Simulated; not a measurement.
Ligand exchange: SiH(CH3)Br2 + C2H3F3 → SiH(CH3)2Br + CBrF3

Species: SiH(CH3)Br2, singlet; C2H3F3 `CC(F)(F)F`, singlet; SiH(CH3)2Br, singlet; CBrF3 (bromofluoroform) `FC(F)(F)Br`, singlet. The partners trade Br for CH3: Si–Br and C–CH3 bonds give way to Si–CH3 and C–Br.

Shapes, held fixed at every level: PBE0-D4/def2-TZVP. Programs: an electronic-structure code. The zero-point and thermal change to 298 K, harmonic and unscaled (PBE0-D4/def2-TZVP), is -6.0 kJ/mol.

```
             level                    kind  ΔH(298 K) (kJ/mol)  less CCSD(T)/def2-TZVPP
       HF/def2-SVP            Hartree–Fock              +181.8                    +31.2
PBE0-D4/def2-TZVPP           global hybrid              +148.1                     -2.5
wB97X-V/def2-TZVPP  range-separated hybrid              +149.6                     -1.0
      MP2/def2-SVP     perturbation theory              +162.7                    +12.1
    MP2/def2-TZVPP     perturbation theory              +154.1                     +3.5
  CCSD(T)/def2-SVP   coupled cluster or CI              +160.0                     +9.4
   CCSD/def2-TZVPP   coupled cluster or CI              +154.3                     +3.7
CCSD(T)/def2-TZVPP   coupled cluster or CI              +150.6                      0.0
```

The highest level, CCSD(T)/def2-TZVPP, gives ΔH(298 K) = +150.6 kJ/mol; the levels span +148.1 to +181.8. The column of differences is taken from that level and isn't an error. No measured value is set beside it here. Relativity is left out for Br. Outer-core shells of Br are correlated in most correlated rows, in sets that cover them unevenly.

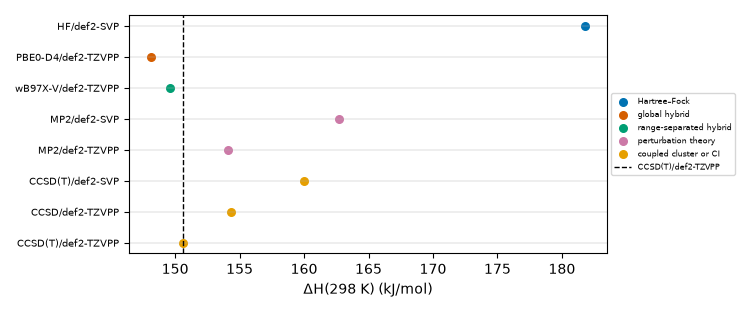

The values of the table, level by level.

Time and hardware: 20 timed runs behind this (inputs of 5 to 11 atoms) took 1.4 s to 5.3 min of wall time each (median 11 s), on 2 to 4 threads of Arm Neoverse V2 or Intel Xeon at 2.6 GHz (where recorded). Of these: PBE0-D4/def2-TZVPP single point (4 runs), 1.4 to 7 s each; PBE0-D4/def2-TZVP vibrational analysis (4 runs), 26 s to 4.1 min each. The times give a sense of scale, and aren't a controlled comparison. Some hosts were shared, so the times are rough. The program was a development build.
